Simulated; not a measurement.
## Electronic structure of H₂PSiZn (charge +1) in real space

```json
{"atom": "P", "x (Å)": "-0.0368", "y (Å)": "-0.3745", "z (Å)": "1.3673"}
{"atom": "Si", "x (Å)": "-1.2893", "y (Å)": "-1.9153", "z (Å)": "0.5338"}
{"atom": "Zn", "x (Å)": "0.3210", "y (Å)": "-2.0917", "z (Å)": "-1.2533"}
{"atom": "H", "x (Å)": "1.1745", "y (Å)": "0.2370", "z (Å)": "1.0032"}
{"atom": "H", "x (Å)": "-0.4505", "y (Å)": "0.2304", "z (Å)": "2.5654"}
```

Geometry: B3LYP/6-31G*.

Theory: isolated molecule in a Gaussian basis; Kohn-Sham density functional theory, functional PBE0.

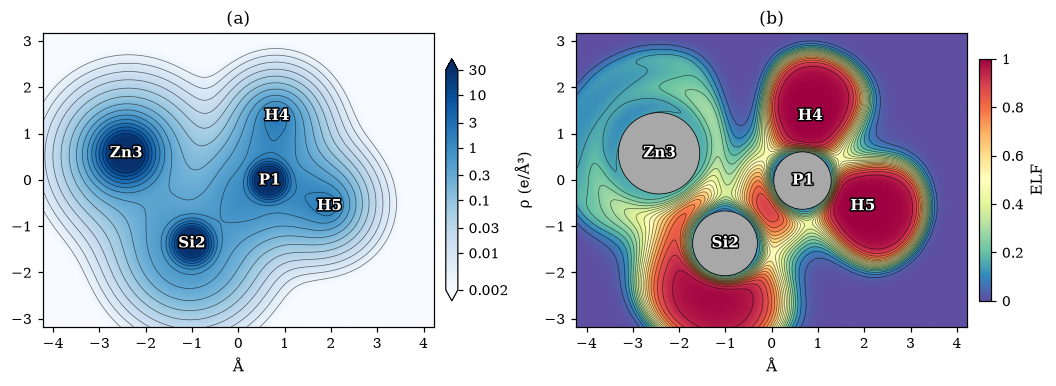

Figure 1. (a) electron density; (b) electron localisation function on the molecular plane. Grey discs cover the atomic cores in the ELF map.

What do the fields say about this system?

The plane passes through P, Si, Zn and H nuclei.
Si–P (2.15 Å): ρ is about 0.75 e/Å³ halfway; the ELF peaks at about 0.90 between the atoms; a covalent bond.
Zn–Si (2.41 Å): ρ at the midpoint is about 0.39 e/Å³; the ELF peaks at about 0.75 in the valence shell of Si, 1.1 Å from its nucleus, and is about 0.65 at the midpoint.
P–H (1.40 Å): the density is about 1.2 e/Å³ at the midpoint; the ELF climbs to about 1 towards the hydrogen, as it does in any bond to H.
The ELF also peaks beside Si2, away from the bonds: lone-pair regions.

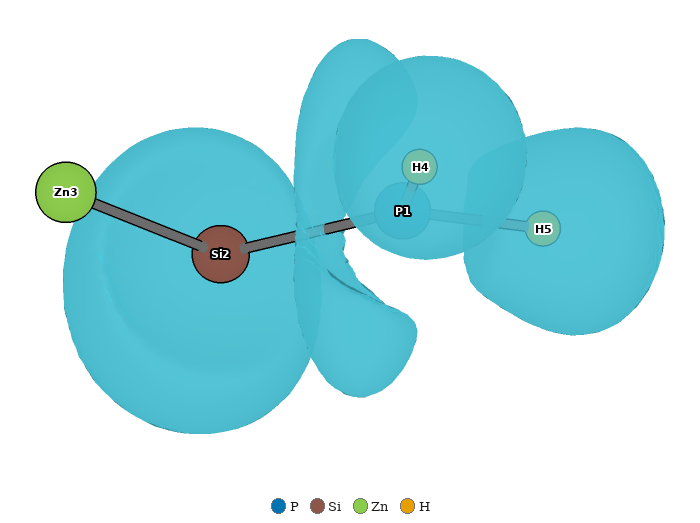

Figure 2. Isosurface of the electron localisation function at 0.85 (cyan), seen from one side. Core shells and regions of very low density are left out.

Where are the electrons localised?

The surface consists of one region between bonded P–Si atoms (shared pairs), two regions around hydrogen nuclei and one lobe on Si, pointing away from the bonds (lone pairs).

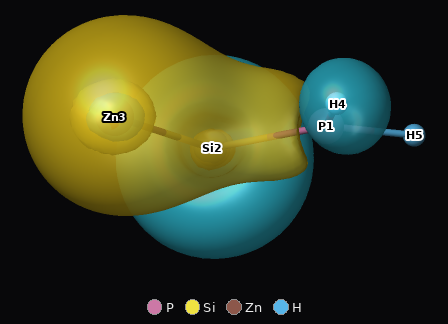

Figure 3. The HOMO−1 at ±0.1 Å⁻³ᐟ² (yellow and cyan are the two phases), seen from one side.

Describe this orbital and give its energy.

Its weight (Hirshfeld) is mainly on Si2 (about 50 %), Zn3 (about 35 %) and P1 (about 10 %); it is symmetric in the molecular plane (an in-plane orbital: σ, lone-pair or in-plane π type). Its energy is −12.40 eV.

Time and hardware: the run behind this (5 atoms in its input) needed 20 s on one thread of AMD EPYC (Zen 3). Command: `dft run input.yaml --threads 1 --pin off --max-ram 2610MiB --events-out events.jsonl --progress --plain --runs-dir runs`. The host was shared, and the program was a development build.
